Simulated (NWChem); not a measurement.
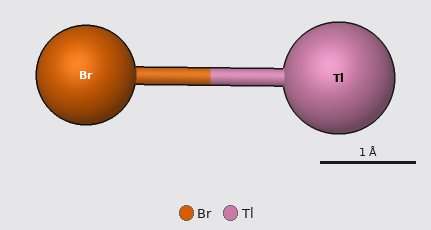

Figure 1. The input geometry (ball-and-stick view, seen on its broad side). Sticks mark near contacts. Bond lengths as drawn: Br–Tl 2.68 Å.

Geometry relaxation of TlBr (part 1 of 4)

TlBr, SMILES [Br][Tl], computed with M11-L/LANL2DZ, RKS, core potentials lanl2dz ecp (NWChem 7.3.0).

The atoms were displaced at random from an optimised geometry.

## Input
```
echo
start brtl
title "BrTl M11-L"
memory 2200 mb
geometry units angstrom noautosym
Br    -0.014191    -0.026834    -0.073954
Tl    -0.039169     0.006619     2.607897
end
basis spherical
* library "lanl2dz ecp"
end
ecp
Br library "lanl2dz ecp"
Tl library "lanl2dz ecp"
end
basis "cd basis" spherical
* library "ahlrichs coulomb fitting"
end
dft
xc m11-l
grid medium
direct
maxiter 100
mulliken
print low
end
driver
tight
maxiter 30
end
task dft optimize
```

Run on 1 thread of Intel Xeon (Granite Rapids), 16 GiB of memory available, shared host.

Launch command:
```bash
nwchem brtl.nw > brtl.out
```

## The program's output
```
============================== echo of input deck ==============================
echo
start brtl
title "BrTl M11-L"
memory 2200 mb
geometry units angstrom noautosym
Br    -0.014191    -0.026834    -0.073954
Tl    -0.039169     0.006619     2.607897
end
basis spherical
* library "lanl2dz ecp"
end
ecp
Br library "lanl2dz ecp"
Tl library "lanl2dz ecp"
end
basis "cd basis" spherical
* library "ahlrichs coulomb fitting"
end
dft
xc m11-l
grid medium
direct
maxiter 100
mulliken
print low
end
driver
tight
maxiter 30
end
task dft optimize
================================================================================

             Northwest Computational Chemistry Package (NWChem) 7.3.0
             --------------------------------------------------------

           Job information
           ---------------

    nwchem branch   = 7.3.0
    use scalapack   = T
    input           = brtl.nw
    prefix          = brtl.
    data base       = ./brtl.db
    status          = startup
    nproc           =        1

           Memory information
           ------------------

    heap     =     72089600 doubles =      550.0 Mbytes
    stack    =     72089597 doubles =      550.0 Mbytes
    global   =    144179200 doubles =     1100.0 Mbytes (distinct from heap & stack)
    total    =    288358397 doubles =     2200.0 Mbytes
    verify   = yes
    hardfail = no

           Directory information
           ---------------------

  0 permanent = .
  0 scratch   = .

                                NWChem Input Module
                                -------------------

                                    BrTl M11-L
                                    ----------

 Scaling coordinates for geometry "geometry" by  1.889725989
 (inverse scale =  0.529177249)

          ------
          auto-z
          ------
  no constraints, skipping    0.0000000000000000
  no constraints, skipping    0.0000000000000000

                             Geometry "geometry" -> ""
                             -------------------------

 Output coordinates in angstroms (scale by  1.889725989 to convert to a.u.)

  No.       Tag          Charge          X              Y              Z
 ---- ---------------- ---------- -------------- -------------- --------------
    1 Br                  35.0000     0.01744153    -0.02335942    -1.87267182
    2 Tl                  81.0000    -0.00753647     0.01009358     0.80917918

      Atomic Mass
      -----------

      Br                79.916500
      Tl               204.974500

 Effective nuclear repulsion energy (a.u.)     559.3285200987

            Nuclear Dipole moment (a.u.)
            ----------------------------
        X                 Y               Z
 ---------------- ---------------- ----------------
     0.0000000000    -0.0000000000    -0.0000000000

                                Z-matrix (autoz)
                                --------

 Units are Angstrom for bonds and degrees for angles

      Type          Name      I     J     K     L     M      Value
      ----------- --------  ----- ----- ----- ----- ----- ----------
    1 Stretch                  1     2                       2.68218

            XYZ format geometry
            -------------------
     2
 geometry
 Br                    0.01744153    -0.02335942    -1.87267182
 Tl                   -0.00753647     0.01009358     0.80917918

 ==============================================================================
                                internuclear distances
 ------------------------------------------------------------------------------
       center one      |      center two      | atomic units |  angstroms
 ------------------------------------------------------------------------------
    2 Tl               |   1 Br               |     5.06858  |     2.68218
 ------------------------------------------------------------------------------
                         number of included internuclear distances:          1
 ==============================================================================

 Summary of "ao basis" -> "" (spherical)
 ------------------------------------------------------------------------------
       Tag                 Description            Shells   Functions and Types
 ---------------- ------------------------------  ------  ---------------------
 *                        lanl2dz ecp                 on all atoms

                 ECP       "ecp basis" -> "" (cartesian)
                -----
  [basis functions not shown]

 Summary of "cd basis" -> "" (spherical)
 ------------------------------------------------------------------------------
       Tag                 Description            Shells   Functions and Types
 ---------------- ------------------------------  ------  ---------------------
 *                  ahlrichs coulomb fitting          on all atoms

                           NWChem Geometry Optimization
                           ----------------------------

                                    BrTl M11-L

  no constraints, skipping    0.0000000000000000
 maximum gradient threshold         (gmax) =   0.000015
 rms gradient threshold             (grms) =   0.000010
 maximum cartesian step threshold   (xmax) =   0.000060
 rms cartesian step threshold       (xrms) =   0.000040
 fixed trust radius                (trust) =   0.300000
 maximum step size to saddle      (sadstp) =   0.100000
 energy precision                  (eprec) =   5.0D-06
 maximum number of steps          (nptopt) =   30
 initial hessian option           (inhess) =    0
 line search option               (linopt) =    1
 hessian update option            (modupd) =    1
 saddle point option              (modsad) =    0
 initial eigen-mode to follow     (moddir) =    0
 initial variable to follow       (vardir) =    0
 follow first negative mode     (firstneg) =    T
 apply conjugacy                    (opcg) =    F
 source of zmatrix                         =   autoz

          -------------------
          Energy Minimization
          -------------------

 Names of Z-matrix variables
    1

 Variables with the same non-blank name are constrained to be equal

 Using diagonal initial Hessian
 Scaling for Hessian diagonals: bonds = 1.00  angles = 0.25  torsions = 0.10

          --------
          Step   0
          --------

                         Geometry "geometry" -> "geometry"
                         ---------------------------------

 Output coordinates in angstroms (scale by  1.889725989 to convert to a.u.)

  No.       Tag          Charge          X              Y              Z
 ---- ---------------- ---------- -------------- -------------- --------------
    1 Br                  35.0000     0.01744153    -0.02335942    -1.87267182
    2 Tl                  81.0000    -0.00753647     0.01009358     0.80917918

      Atomic Mass
      -----------

      Br                79.916500
      Tl               204.974500

 Effective nuclear repulsion energy (a.u.)     559.3285200987

            Nuclear Dipole moment (a.u.)
            ----------------------------
        X                 Y               Z
 ---------------- ---------------- ----------------
     0.0000000000    -0.0000000000    -0.0000000000

                                 NWChem DFT Module
                                 -----------------

                                    BrTl M11-L

                      Basis "ao basis" -> "ao basis" (spherical)
                      -----
  [basis functions not shown]

 Summary of "ao basis" -> "ao basis" (spherical)
 ------------------------------------------------------------------------------
       Tag                 Description            Shells   Functions and Types
 ---------------- ------------------------------  ------  ---------------------
 Br                       lanl2dz ecp                4        8   2s2p
 Tl                       lanl2dz ecp                6       18   2s2p2d

                      Basis "cd basis" -> "cd basis" (spherical)
                      -----
  [basis functions not shown]

 Summary of "cd basis" -> "cd basis" (spherical)
 ------------------------------------------------------------------------------
       Tag                 Description            Shells   Functions and Types
 ---------------- ------------------------------  ------  ---------------------
 Br                 ahlrichs coulomb fitting        14       44   6s4p2d1f1g
 Tl                 ahlrichs coulomb fitting        10       38   3s3p2d1f1g

  int_init: cando_txs set to always be  F
  Caching 1-el integrals
   Time after variat. SCF:      0.1

     ---------------------------------------------
      Total Density - Mulliken Population Analysis
     ---------------------------------------------

    Atom       Charge   Shell Charges
 -----------   ------   -------------------------------------------------------
    1 Br   7     7.79   0.48  1.49  2.97  2.85
    2 Tl  13    12.21   0.54  1.46  0.14  0.07  5.72  4.28
   Time prior to 1st pass:      0.1

           Memory utilization after 1st SCF pass:
           Heap Space remaining (MW):       37.90            37899240
          Stack Space remaining (MW):       72.09            72089300

   convergence    iter        energy       DeltaE   RMS-Dens  Diis-err    time
 ---------------- ----- ----------------- --------- --------- ---------  ------
 d= 0,ls=0.0,diis     1    -65.1884240978 -8.31D+01  3.92D-02  1.26D-01     0.2
 d= 0,ls=0.0,diis     2    -65.0831344568  1.05D-01  3.12D-02  4.64D-01     0.3
 d= 0,ls=0.0,diis     3    -65.2106169432 -1.27D-01  4.63D-03  6.04D-03     0.4
 d= 0,ls=0.0,diis     4    -65.2123664523 -1.75D-03  8.82D-04  5.58D-04     0.5
 d= 0,ls=0.0,diis     5    -65.2124707581 -1.04D-04  9.16D-05  3.58D-06     0.6
  Resetting Diis
 d= 0,ls=0.0,diis     6    -65.2124717969 -1.04D-06  1.84D-05  1.17D-07     0.7
 d= 0,ls=0.0,diis     7    -65.2124718261 -2.92D-08  4.59D-06  3.47D-09     0.8

         Total DFT energy =      -65.212471826119
      One electron energy =     -148.571744812127
           Coulomb energy =       74.343569046894
    Exchange-Corr. energy =       -8.938051027019
 Nuclear repulsion energy =       17.953754966132

 Numeric. integr. density =       20.000000044730

     Total iterative time =      0.7s

     ---------------------------------------------
      Total Density - Mulliken Population Analysis
     ---------------------------------------------

    Atom       Charge   Shell Charges
 -----------   ------   -------------------------------------------------------
    1 Br   7     7.61   0.49  1.50  2.66  2.95
    2 Tl  13    12.39   0.56  1.44  0.22  0.18  5.80  4.20

     -------------------------------------------
      Total Density - Lowdin Population Analysis
     -------------------------------------------

    Atom       Charge   Shell Charges
 -----------   ------   -------------------------------------------------------
    1 Br   7     7.45   0.64  1.25  2.68  2.88
    2 Tl  13    12.55   0.70  1.26  0.28  0.31  5.66  4.34
  int_init: cando_txs set to always be  F
  intd_init: cando_txs set to always be  F
  int_init: cando_txs set to always be  F
  intd_init: cando_txs set to always be  F

                         DFT ENERGY GRADIENTS

    atom               coordinates                        gradient
                 x          y          z           x          y          z
   1 Br      0.032960  -0.044143  -3.538837   -0.001662   0.002227   0.178496
   2 Tl     -0.014242   0.019074   1.529127    0.001662  -0.002227  -0.178496

  no constraints, skipping    0.0000000000000000

@ ---- ---------------- -------- -------- -------- -------- -------- --------
@    0     -65.21247183  0.0D+00  0.17852  0.17852  0.00000  0.00000      1.0

                                Z-matrix (autoz)
                                --------

 Units are Angstrom for bonds and degrees for angles

      Type          Name      I     J     K     L     M      Value     Gradient
      ----------- --------  ----- ----- ----- ----- ----- ---------- ----------
    1 Stretch                  1     2                       2.68218   -0.17852

 Restricting large step in mode    1 eval= 3.7D-01 step= 4.9D-01 new= 3.0D-01
  no constraints, skipping    0.0000000000000000
  no constraints, skipping    0.0000000000000000
  no constraints, skipping    0.0000000000000000

                                 NWChem DFT Module
                                 -----------------

                                    BrTl M11-L

  int_init: cando_txs set to always be  F

  int_init: cando_txs set to always be  F
  Caching 1-el integrals
   Time after variat. SCF:      1.0

     ---------------------------------------------
      Total Density - Mulliken Population Analysis
     ---------------------------------------------

    Atom       Charge   Shell Charges
 -----------   ------   -------------------------------------------------------
    1 Br   7     7.63   0.49  1.50  2.67  2.97
    2 Tl  13    12.37   0.56  1.44  0.20  0.18  5.80  4.20
   Time prior to 1st pass:      1.0

           Memory utilization after 1st SCF pass:
           Heap Space remaining (MW):       37.90            37899240
          Stack Space remaining (MW):       72.09            72089300

   convergence    iter        energy       DeltaE   RMS-Dens  Diis-err    time
 ---------------- ----- ----------------- --------- --------- ---------  ------
 d= 0,ls=0.0,diis     1    -65.2570486947 -8.22D+01  4.56D-03  3.36D-02     1.2
 d= 0,ls=0.0,diis     2    -65.2581169928 -1.07D-03  3.59D-03  9.38D-04     1.3
 d= 0,ls=0.0,diis     3    -65.2577933208  3.24D-04  2.19D-03  1.87D-03     1.4
 d= 0,ls=0.0,diis     4    -65.2583944340 -6.01D-04  1.00D-04  2.50D-06     1.5
 d= 0,ls=0.0,diis     5    -65.2583953171 -8.83D-07  7.10D-06  3.31D-08     1.7

         Total DFT energy =      -65.258395317055
      One electron energy =     -146.568708555422
           Coulomb energy =       73.278155094164
    Exchange-Corr. energy =       -8.918328003720
 Nuclear repulsion energy =       16.950486147923

 Numeric. integr. density =       20.000000021325

     Total iterative time =      0.6s

     ---------------------------------------------
      Total Density - Mulliken Population Analysis
     ---------------------------------------------

    Atom       Charge   Shell Charges
 -----------   ------   -------------------------------------------------------
    1 Br   7     7.62   0.49  1.50  2.63  2.99
    2 Tl  13    12.38   0.56  1.44  0.17  0.21  5.80  4.20

     -------------------------------------------
      Total Density - Lowdin Population Analysis
     -------------------------------------------

    Atom       Charge   Shell Charges
 -----------   ------   -------------------------------------------------------
    1 Br   7     7.49   0.64  1.26  2.66  2.92
    2 Tl  13    12.51   0.71  1.26  0.22  0.32  5.66  4.34
 Line search:
     step= 1.00 grad=-5.4D-02 hess= 7.6D-03 energy=    -65.258395 mode=downhill
 new step= 3.51                   predicted energy=    -65.306426
  no constraints, skipping    0.0000000000000000
  no constraints, skipping    0.0000000000000000
  no constraints, skipping    0.0000000000000000

          --------
          Step   1
          --------

                         Geometry "geometry" -> "geometry"
                         ---------------------------------

 Output coordinates in angstroms (scale by  1.889725989 to convert to a.u.)
```

Cost: the NWChem run behind this (2 atoms in its input) needed 7.2 s of wall time on one thread of Intel Xeon 6975P-C (Granite Rapids). The machine was shared, so the time is rough.
